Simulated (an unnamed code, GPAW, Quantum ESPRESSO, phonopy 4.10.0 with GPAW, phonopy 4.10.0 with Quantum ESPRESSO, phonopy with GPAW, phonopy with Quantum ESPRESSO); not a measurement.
# PtS2 (P-6m2): what a setting does to phonons from forces

Aim: how the phonons of PtS2 (P-6m2) from displaced cells move with one setting.

Method: DFT LDA, scalar-relativistic, plane waves, JTH PAW pseudopotentials (first level), in Quantum ESPRESSO 7.5.

### 1. The structure

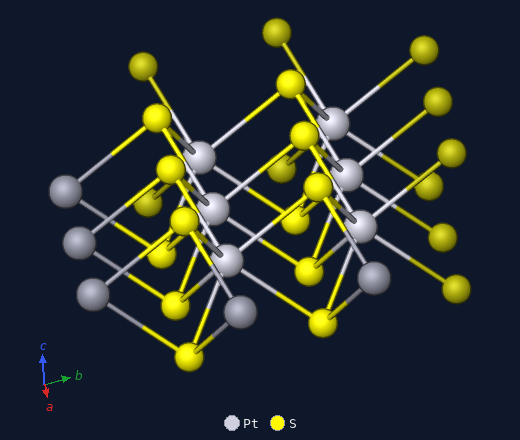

The starting structure, seen slightly off an axis (platinum light grey, sulfur yellow). 3×2×1 cells are drawn. Some periodic images of atoms are drawn too.

The cell holds 3 atoms: 1 Pt and 2 S. Cell: a = 3.520 Å, b = 3.520 Å, c = 20.000 Å, α = 90.0°, β = 90.0°, γ = 120.0°. Vacuum lies along c.

### 2. A probe with smearing

A cheap run with smearing and empty bands tells whether the crystal has a gap, which sets the smearing width and the k meshes later on.

This step: DFT LDA, scalar-relativistic, plane waves, PAW; PAW set soft_1 (unnamed code).

Contents of input.yaml:

```yaml
crystal:
  lattice:
    - [3.52, 0.0, 0.0]
    - [-1.76, 3.04841, 0.0]
    - [0.0, 0.0, 20.0]
  atoms:
    - { symbol: Pt, position: [0.333333, 0.666667, 0.5] }
    - { symbol: S, position: [0.666667, 0.333333, 0.5775] }
    - { symbol: S, position: [0.666667, 0.333333, 0.4225] }
kpoints:
  mp_grid: { grid: [6, 6, 1] }
hamiltonian:
  xc: lda
  pseudopotentials: { kind: paw, paw: { folder: soft_1 }, xc_functional: pbe }
scf:
  occupations: { method: gaussian, width: 0.1 }
output:
  forces: true
  stress: true
  eigenvalues: true
```

Run with:

```bash
dft run input.yaml --threads 4 --pin off --max-ram 9216MiB --backend cpu --events-out ev --progress --plain --runs-dir out
```

Numbers of over 12 decimals in the logs are rounded to 6 here.

What it wrote:

```text
Warning: the atoms were moved onto the symmetric positions of the space group found under crystal.symmetry.tolerance 1.0e-5 (fractional; no operation is sought that the atoms, as they stand in a round, miss by more than twice it, and no atom is moved by as much as it), and the run uses the moved positions. Before a round's move an operation carried an atom to 4.69e-6 Å from where it should land, the largest such dist [...]
Engine: dft, aarch64-unknown-linux-gnu
Pseudopotentials: kind: paw
Pseudopotential: Pt, paw, valence charge 18, recommended cutoff 420 eV (normal), soft_1/Pt.paw
Pseudopotential: S, paw, valence charge 6, recommended cutoff 420 eV (normal), soft_1/S.paw
Functional definition: SPW92
  exchange = slater_x
  correlation = pw_c
Crystal: 3 atoms, lattice volume = 214.608 Å³
Basis set: ecut = 420 eV, 4165 PW (Γ)
Bands: 19, of which v1, the nominal top of the filled ones, is band 15 counted from 1 (14 counted from 0)
[...]
E_core_change = 0.770303  (= ΣΔE_core)
  E_smearing   = -0.016960  (= −TS)
  E_closure    = -0.000000  (closes the sum)
  Σ components = -13984.026087   (vs F -13984.026087, Δ=0.00e0)
--- Forces (eV/Å), atoms counted from 1 ---
  atom   1  Pt     0.00000000     0.00000000     0.00000000
  atom   2  S     -0.00000000     0.00000000    -2.23569984
  atom   3  S      0.00000000     0.00000000     2.23569984
  max |Σ_I F_I| component: 1.39e-16 eV/Å
--- Stress (GPa, compression-positive) ---
       -4.601588      -0.000000       0.000000
        0.000000      -4.601588       0.000000
        0.000000       0.000000      -5.173005
  P = ⅓ Tr σ = -4.7921 GPa (-47.921 kbar)
--- Band table (eV; the first three rows and the last of 7) ---
  k-point 0: bands = [... 11 lower, -3.8138, -3.2983, -1.1118, -1.1118, -0.8980, -0.8980, 1.4980, 3.7370]
  k-point 1: bands = [... 11 lower, -4.0886, -3.1077, -1.6510, -1.5703, -1.3101, -0.8893, 2.5229, 4.1433]
  k-point 2: bands = [... 11 lower, -4.4521, -3.7692, -2.2912, -2.1484, -1.1612, -0.5421, 2.5526, 4.3957]
  k-point 6: bands = [... 11 lower, -4.7960, -4.0749, -3.7506, -1.7787, -1.0803, -0.5750, 2.8154, 3.8068]
[key lines of the parts left out:]
SCF converged after 8 iterations
Free energy (F): -13984.026087 eV
Fermi energy:    -1.567887 eV
```

The job ended after 2 s (4 threads of Arm Neoverse N1, shared host; peak memory 0.38 GiB).

Numbers from this step:

* gap on the k-mesh: 0 eV
* area per atom: 3.577 Å²

No gap opens on this mesh, so smearing is kept.

### 3. The level's own cell, Quantum ESPRESSO LDA

A level has its own equilibrium cell, which is sought here; levels that aren't relaxed below take the first one's cell. Plane waves with JTH PAW potentials: the basis doesn't move with the atoms and converges with the cutoff.

This step: DFT LDA, scalar-relativistic, plane waves, JTH PAW pseudopotentials (Quantum ESPRESSO 7.5).

Contents of relax.py:

```python
import os
import numpy as np
from ase.io import read, write
from ase.calculators.espresso import Espresso, EspressoProfile
from ase.constraints import FixSymmetry
from ase.optimize import BFGS
from ase.filters import FrechetCellFilter

def calculator(label):
    return Espresso(profile=EspressoProfile(command='mpirun -n 4 pw.x -nk 4', pseudo_dir=os.path.abspath('pseudo')), directory=label,
                    pseudopotentials={'Pt': 'Pt.upf', 'S': 'S.upf'}, kpts=(15, 15, 1),
                    input_data=dict(ecutwfc=54.0, ecutrho=270.0, occupations='smearing', smearing='fd', degauss=0.00735, conv_thr=1e-10,
                                    mixing_beta=0.7, electron_maxstep=200, tprnfor=True, tstress=True, disk_io='none'))

atoms = read('POSCAR')
atoms.set_constraint(FixSymmetry(atoms, symprec=1e-3))
atoms.calc = calculator('relax')
opt = BFGS(FrechetCellFilter(atoms, mask=[1, 1, 0, 0, 0, 1]), trajectory='relax.traj')
if not opt.run(fmax=0.002, steps=80):
    raise RuntimeError('relaxation not converged')
print('cell', atoms.cell.cellpar().round(4), 'volume per atom', round(atoms.get_volume() / len(atoms), 4))
```

Contents of POSCAR:

```
Pt S 
 1.0000000000000000
     3.5200000000000000    0.0000000000000000    0.0000000000000000
    -1.7600000000000000    3.0484100000000001    0.0000000000000000
     0.0000000000000000    0.0000000000000000   20.0000000000000000
 Pt  S  
   1   2
Direct
  0.3333330000000001  0.6666670000000001  0.5000000000000000
  0.6666670000000000  0.3333330000000000  0.5775000000000000
  0.6666670000000000  0.3333330000000000  0.4225000000000000
```

Run with:

```bash
python relax.py
```

What it wrote:

```text
[banners, grids, parts of the stress and lines that vanish by symmetry left out]
[clock times left out]
Step          Energy          fmax
BFGS:    0   -11624.880348        2.235862
BFGS:    1   -11625.117331        1.872281
BFGS:    2   -11625.423002        1.098128
BFGS:    3   -11625.509478        0.306737
[...]
BFGS:   10   -11625.517717        0.002170
BFGS:   11   -11625.517717        0.000061
cell [  3.401   3.401  20.     90.     90.    120.   ] volume per atom 66.7802
```

The steps of the relaxation:

```csv
step,energy less that of the first step (eV),largest force (eV/Å),volume (Å³)
1,0.0000,2.2359,214.61
2,-0.2370,1.8723,210.54
3,-0.5427,1.0356,191.95
4,-0.6291,0.3067,198.85
5,-0.6346,0.0851,197.71
6,-0.6350,0.0508,197.67
7,-0.6355,0.0084,197.91
8,-0.6364,0.0355,198.73
9,-0.6371,0.0390,199.78
10,-0.6374,0.0150,200.32
11,-0.6374,0.0022,200.36
12,-0.6374,0.0000,200.34
```

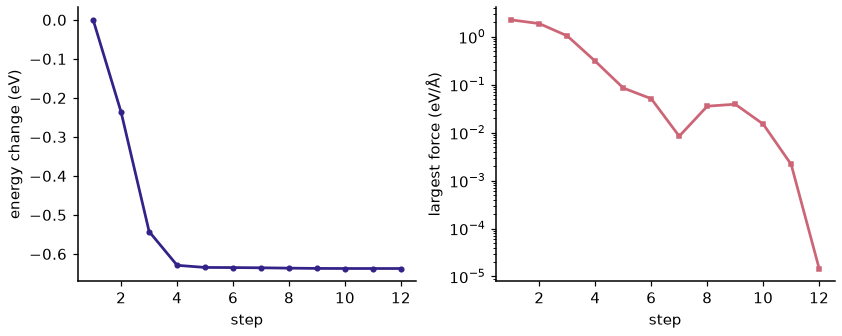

Energy and largest force along the relaxation.

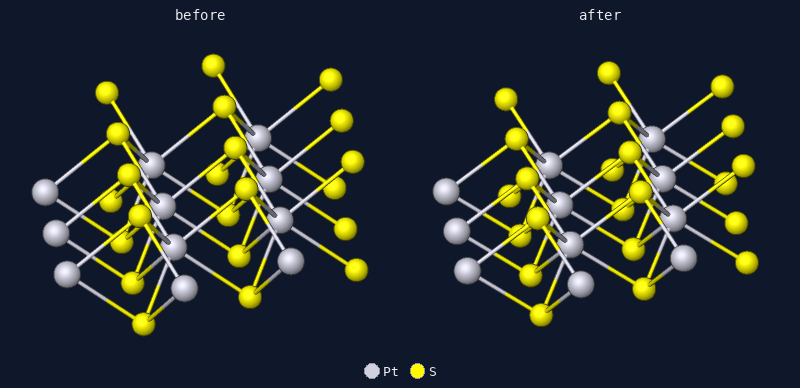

The structure before and after the relaxation, drawn at the same scale.

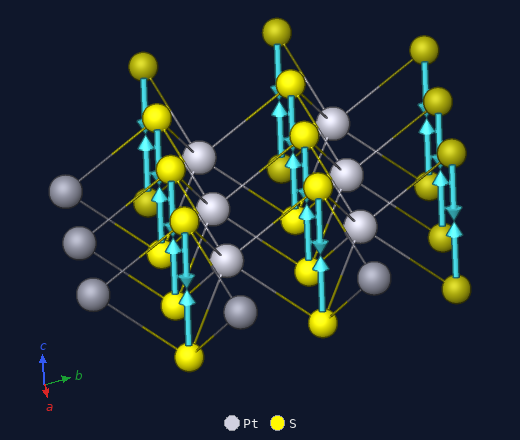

Displacements in the relaxation, exaggerated, measured against the changing cell; the longest in the cell stands for 0.16 Å. 3×2×1 cells are drawn. Some periodic images of atoms are drawn too.

```csv
cell as run,before,after,change
a (Å),3.520,3.401,-3.4 %
b (Å),3.520,3.401,-3.4 %
```

The atoms that moved most (Å, along periodic axes as changes of fractional coordinates times the final cell, across vacuum about the mean position):

```csv
atom,dx,dy,dz,length
S3,0.000,0.000,0.163,0.163
S2,0.000,0.000,-0.163,0.163
```

The relaxed structure:

```
Pt S
1.0
     3.40098    0.00000    0.00000
    -1.70049    2.94534    0.00000
     0.00000    0.00000   20.00000
Pt S
1 2
Direct
  0.33333 0.66667 0.50000
  0.66667 0.33333 0.56934
  0.66667 0.33333 0.43066
```

Numbers from this step:

```yaml
area_per_atom: 3.339 Å²
```

The cutoff is raised for this step, since the stress converges more slowly than the forces and a low one would shrink the cell.

### 4. Forces on displaced atoms, Quantum ESPRESSO LDA (own cell)

At the zone centre all cells move alike, so single atoms of the unit cell are moved, by 0.02 Å along the few directions that symmetry leaves unlike. A plane-wave run of another program serves as the yardstick of the series.

Contents of forces.py:

```python
import os
import numpy as np
from ase.io import read, write
from ase.calculators.espresso import Espresso, EspressoProfile
from glob import glob

def calculator(label):
    return Espresso(profile=EspressoProfile(command='mpirun -n 4 pw.x -nk 4', pseudo_dir=os.path.abspath('pseudo')), directory=label,
                    pseudopotentials={'Pt': 'Pt.upf', 'S': 'S.upf'}, kpts=(15, 15, 1),
                    input_data=dict(ecutwfc=40.0, ecutrho=200.0, occupations='smearing', smearing='fd', degauss=0.00735, conv_thr=1e-10,
                                    mixing_beta=0.7, electron_maxstep=200, tprnfor=True, tstress=False, disk_io='none'))

forces = []
for name in sorted(glob('POSCAR-*')):
    atoms = read(name, format='vasp')
    atoms.calc = calculator(name.replace('POSCAR', 'disp'))
    forces.append(atoms.get_forces())
    print(name, 'energy', round(atoms.get_potential_energy(), 6), 'eV  largest force', round(float(abs(forces[-1]).max()), 5), 'eV/A', flush=True)
np.save('forces.npy', np.array(forces))
```

Contents of POSCAR:

```
Pt S 
 1.0000000000000000
     3.4009815133940027    0.0000000000000000    0.0000000000000000
    -1.7004907816970014    2.9453363739666956    0.0000000000000000
     0.0000000000000000    0.0000000000000000   20.0000000000000000
 Pt  S  
   1   2
Direct
  0.3333333333333334  0.6666666666666666  0.5000000000000000
  0.6666666666666666  0.3333333333333334  0.5693354000000000
  0.6666666666666666  0.3333333333333334  0.4306646000000000
```

Contents of displace.py:

```python
import phonopy
from phonopy.interface.calculator import read_crystal_structure, write_supercells_with_displacements

cell, info = read_crystal_structure('POSCAR', interface_mode='vasp')
ph = phonopy.Phonopy(cell, supercell_matrix=[1, 1, 1], primitive_matrix='P')
ph.generate_displacements(distance=0.02, is_diagonal=False)
write_supercells_with_displacements('vasp', ph.supercell, ph.supercells_with_displacements)
ph.save('phonopy_disp.yaml')
print(len(ph.supercells_with_displacements), 'displaced supercells of', len(ph.supercell), 'atoms')
```

Run with:

```bash
python displace.py
python forces.py
```

What it wrote:

```text
POSCAR-001 energy -11625.508885 eV  largest force 0.03645 eV/A
POSCAR-002 energy -11625.508744 eV  largest force 0.05067 eV/A
POSCAR-003 energy -11625.508872 eV  largest force 0.03727 eV/A
POSCAR-004 energy -11625.508009 eV  largest force 0.13067 eV/A
POSCAR-005 energy -11625.50765 eV  largest force 0.15209 eV/A
```

The largest force components lie between 0.036 and 0.15 eV/Å. The forces are taken at 40 Ry, well under the cutoff of the relaxation, so they carry a larger basis error.

### 5. Force constants by phonopy, Quantum ESPRESSO LDA (own cell)

Forces over shifts give the constants, symmetry fills in the rest, and the drift of the forces is removed so that the acoustic modes vanish at Γ.

Contents of phonons.py:

```python
import numpy as np
import phonopy

ph = phonopy.load('phonopy_disp.yaml', produce_fc=False, is_nac=False)
f = np.load('forces.npy')
ph.forces = f - f.mean(axis=1, keepdims=True)
ph.produce_force_constants()
ph.symmetrize_force_constants()
ph.run_qpoints([[0, 0, 0]])
print('THz', np.round(ph.qpoints.frequencies[0], 3))
ph.set_irreps([0, 0, 0], degeneracy_tolerance=0.05)
ph.show_irreps()
```

Run with:

```bash
python phonons.py
```

What it wrote:

```text
THz [-0.    -0.     0.     3.026  3.026  3.567  4.65   4.65   9.917]

-------------------------------
  Irreducible representations
-------------------------------
q-point: [0. 0. 0.]
Point group: -6m2
Point group at q-point: -6m2

Original rotation matrices:

     1         2         3         4         5         6
 --------  --------  --------  --------  --------  --------
  1  0  0  -1  1  0   0 -1  0   1  0  0  -1  1  0   0 -1  0
  0  1  0  -1  0  0   1 -1  0   0  1  0  -1  0  0   1 -1  0
  0  0  1   0  0 -1   0  0  1   0  0 -1   0  0  1   0  0 -1

     7         8         9        10        11        12
 --------  --------  --------  --------  --------  --------
  0 -1  0   1  0  0  -1  1  0   0 -1  0   1  0  0  -1  1  0
 -1  0  0   1 -1  0   0  1  0  -1  0  0   1 -1  0   0  1  0
  0  0 -1   0  0  1   0  0 -1   0  0  1   0  0 -1   0  0  1

Transformation matrix:

 1.000  0.000  0.000
 0.000  1.000  0.000
 0.000  0.000  1.000

Rotation matrices after transformation matrix:

     E        S3        C3        sgh       C3        S3
 --------  --------  --------  --------  --------  --------
  1  0  0  -1  1  0   0 -1  0   1  0  0  -1  1  0   0 -1  0
  0  1  0  -1  0  0   1 -1  0   0  1  0  -1  0  0   1 -1  0
  0  0  1   0  0 -1   0  0  1   0  0 -1   0  0  1   0  0 -1

    C'2       sgv       C'2       sgv       C'2       sgv
 --------  --------  --------  --------  --------  --------
  0 -1  0   1  0  0  -1  1  0   0 -1  0   1  0  0  -1  1  0
 -1  0  0   1 -1  0   0  1  0  -1  0  0   1 -1  0   0  1  0
  0  0 -1   0  0  1   0  0 -1   0  0  1   0  0 -1   0  0  1

Character table:

  1 (   0.000): Not found. Try adjusting tolerance value in IRREPS.
    ( 3,   0.0) ( 2, 180.0) ( 0,   0.0) ( 1,   0.0) ( 0,   0.0) ( 2, 180.0)
    ( 1, 180.0) ( 1,   0.0) ( 1, 180.0) ( 1,   0.0) ( 1, 180.0) ( 1,   0.0)

  4 (   3.026): E'
    ( 2,   0.0) ( 1, 180.0) ( 1, 180.0) ( 2,   0.0) ( 1, 180.0) ( 1, 180.0)
    ( 0,   0.0) ( 0,   0.0) ( 0,   0.0) ( 0,   0.0) ( 0,   0.0) ( 0,   0.0)

  6 (   3.567): A2''
    ( 1,   0.0) ( 1, 180.0) ( 1,   0.0) ( 1, 180.0) ( 1,   0.0) ( 1, 180.0)
    ( 1, 180.0) ( 1,   0.0) ( 1, 180.0) ( 1,   0.0) ( 1, 180.0) ( 1,   0.0)

  7 (   4.650): E''
    ( 2,   0.0) ( 1,   0.0) ( 1, 180.0) ( 2, 180.0) ( 1, 180.0) ( 1,   0.0)
    ( 0,   0.0) ( 0,   0.0) ( 0,   0.0) ( 0,   0.0) ( 0,   0.0) ( 0,   0.0)

  9 (   9.917): A1'
    ( 1,   0.0) ( 1,   0.0) ( 1,   0.0) ( 1,   0.0) ( 1,   0.0) ( 1,   0.0)
    ( 1,   0.0) ( 1,   0.0) ( 1,   0.0) ( 1,   0.0) ( 1,   0.0) ( 1,   0.0)
```

Numbers from this step:

- highest optical zone-centre mode (no LO-TO term): 330.8 cm⁻¹
- lowest optical zone-centre mode: 100.9 cm⁻¹

No LO-TO term; unit eigenvectors of the mass-weighted matrix. The modes at Γ (shares of kinetic energy by element, %):

```csv
mode,frequency (cm⁻¹),Pt %,S %
1,0.0,75,25
2,0.0,75,25
3,0.0,75,25
4,100.9,25,75
5,100.9,25,75
6,119.0,25,75
7,155.1,0,100
8,155.1,0,100
9,330.8,0,100
```

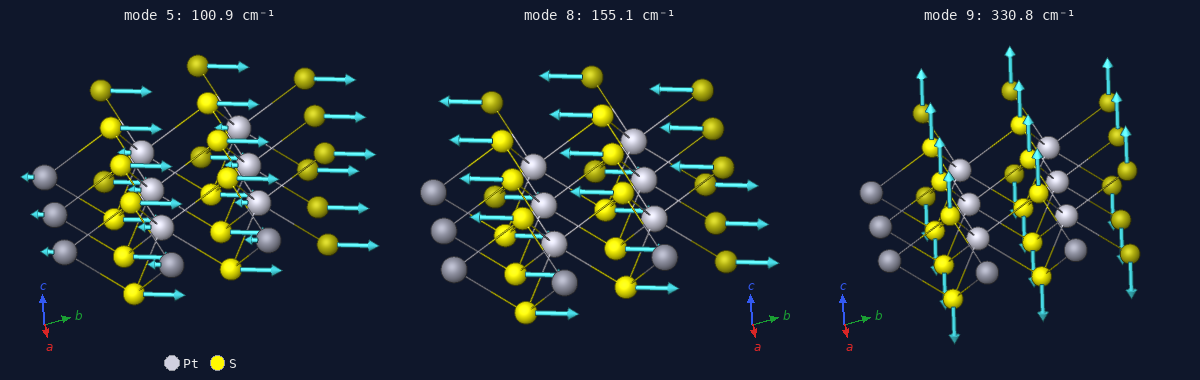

Displacement patterns of modes 5, 8 and 9 at Γ; arrows are exaggerated. 3×2×1 cells are drawn. Some periodic images of atoms are drawn too.

The lowest optical mode at Γ lies at 101 cm⁻¹.

### 6. Forces on displaced atoms, k mesh 20×20×1

Forces are sums over the zone, so the k mesh is scanned at a fixed cell. Atomic orbitals (dzp) on a grid make a smaller and less complete basis than plane waves.

This step: DFT LDA, scalar-relativistic, numerical atomic orbitals (dzp), GPAW PAW setups (GPAW 26.7.0).

Contents of forces.py:

```python
import os
import numpy as np
from ase.io import read, write
from gpaw import GPAW, FermiDirac
from glob import glob
from ase.parallel import parprint, world

def calculator(label):
    return GPAW(mode='lcao', basis='dzp', h=0.14, xc='LDA', kpts={'size': (20, 20, 1), 'gamma': True},
                occupations=FermiDirac(0.1), convergence={'density': 1e-7}, maxiter=200, txt=label + '.txt')

forces = []
for name in sorted(glob('POSCAR-*')):
    atoms = read(name, format='vasp')
    atoms.calc = calculator(name.replace('POSCAR', 'disp'))
    forces.append(atoms.get_forces())
    parprint(name, 'energy', round(atoms.get_potential_energy(), 6), 'eV  largest force', round(float(abs(forces[-1]).max()), 5), 'eV/A', flush=True)
if world.rank == 0:
    np.save('forces.npy', np.array(forces))
```

POSCAR is that of step 4.

displace.py is that of step 4.

Run with:

```bash
python displace.py
mpirun -n 4 gpaw python forces.py
```

What it wrote:

```text
POSCAR-001 energy -15.420576 eV  largest force 0.51985 eV/A
```

The run was cut off at its time limit.

The time allotted to this level ran out, so this level gives no phonons.

### 7. Displaced cells, k mesh 5×5×1

Changes to forces.py since step 6:

```diff
@@ -8,3 +8,3 @@
 def calculator(label):
-    return GPAW(mode='lcao', basis='dzp', h=0.14, xc='LDA', kpts={'size': (20, 20, 1), 'gamma': True},
+    return GPAW(mode='lcao', basis='dzp', h=0.14, xc='LDA', kpts={'size': (5, 5, 1), 'gamma': True},
                 occupations=FermiDirac(0.1), convergence={'density': 1e-7}, maxiter=200, txt=label + '.txt')
```

POSCAR is that of step 6.

displace.py is that of step 6.

What it wrote:

```text
POSCAR-001 energy -15.380355 eV  largest force 0.59676 eV/A
POSCAR-002 energy -15.379889 eV  largest force 0.61271 eV/A
POSCAR-003 energy -15.379748 eV  largest force 0.59484 eV/A
POSCAR-004 energy -15.389965 eV  largest force 0.46228 eV/A
POSCAR-005 energy -15.366822 eV  largest force 0.77601 eV/A
```

The largest force components lie between 0.46 and 0.78 eV/Å.

### 8. From forces to phonons, k mesh 5×5×1

phonons.py is that of step 5.

Run with:

```bash
python phonons.py
```

What it wrote:

```text
THz [-0.    -0.     0.     1.453  1.453  3.077  4.57   4.57  10.876]

-------------------------------
  Irreducible representations
-------------------------------
q-point: [0. 0. 0.]
Point group: -6m2
Point group at q-point: -6m2

Original rotation matrices:

     1         2         3         4         5         6
 --------  --------  --------  --------  --------  --------
  1  0  0  -1  1  0   0 -1  0   1  0  0  -1  1  0   0 -1  0
  0  1  0  -1  0  0   1 -1  0   0  1  0  -1  0  0   1 -1  0
  0  0  1   0  0 -1   0  0  1   0  0 -1   0  0  1   0  0 -1

     7         8         9        10        11        12
 --------  --------  --------  --------  --------  --------
[...]
Transformation matrix:

 1.000  0.000  0.000
 0.000  1.000  0.000
 0.000  0.000  1.000

Rotation matrices after transformation matrix:

     E        S3        C3        sgh       C3        S3
 --------  --------  --------  --------  --------  --------
[...]
C'2       sgv       C'2       sgv       C'2       sgv
 --------  --------  --------  --------  --------  --------
[...]
-1  0  0   1 -1  0   0  1  0  -1  0  0   1 -1  0   0  1  0
  0  0 -1   0  0  1   0  0 -1   0  0  1   0  0 -1   0  0  1

Character table:

  1 (  -0.000): Not found. Try adjusting tolerance value in IRREPS.
    ( 3,   0.0) ( 2, 180.0) ( 0,   0.0) ( 1,   0.0) ( 0,   0.0) ( 2, 180.0)
    ( 1, 180.0) ( 1,   0.0) ( 1, 180.0) ( 1,   0.0) ( 1, 180.0) ( 1,   0.0)

  4 (   1.453): E'
    ( 2,   0.0) ( 1, 180.0) ( 1, 180.0) ( 2,   0.0) ( 1, 180.0) ( 1, 180.0)
[...]
6 (   3.077): A2''
[...]
7 (   4.570): E''
[...]
9 (  10.876): A1'
    ( 1,   0.0) ( 1,   0.0) ( 1,   0.0) ( 1,   0.0) ( 1,   0.0) ( 1,   0.0)
    ( 1,   0.0) ( 1,   0.0) ( 1,   0.0) ( 1,   0.0) ( 1,   0.0) ( 1,   0.0)
```

The highest optical mode goes from 331 cm⁻¹ in the first run to 363 cm⁻¹ in the same cell.

### 9. The two compared: Quantum ESPRESSO LDA JTH PAW 40 (own cell) and GPAW LDA dzp, k 5x5x1

Modes are matched by rank at each shared wavevector, so modes of unlike symmetry can be paired where their order differs.

Numbers from this step:

```
root-mean-square difference : 33.69 cm⁻¹
largest difference          : 52.46 cm⁻¹
```

Mode numbers are those of the first run; the acoustic modes at Γ are left out. Frequencies side by side, by row:

```csv
q (reciprocal lattice),mode,Quantum ESPRESSO LDA JTH PAW 40 (own cell) (cm⁻¹),"GPAW LDA dzp, k 5x5x1 (cm⁻¹)"
0 0 0,4,100.9,48.48
0 0 0,5,100.9,48.48
0 0 0,6,119,102.6
0 0 0,7,155.1,152.4
0 0 0,8,155.1,152.4
0 0 0,9,330.8,362.8
```

The largest difference on the solved modes is 52.5 cm⁻¹, 16 % of the first level's highest frequency, between 101 and 48 cm⁻¹ as paired by rank.

[end of part 1 of 2]

[Host names and launcher messages were left out of these logs when they were recorded.]

[Logs are printed without paths, hosts, clocks, repeated set-up lines and the standing remarks that a program may print on its own settings, such as how far it seeks lower states.]

[Hosts, paths, dates, database ids (printed as entryN), source tags and the programs' standing remarks are cut or masked in the printed files.]
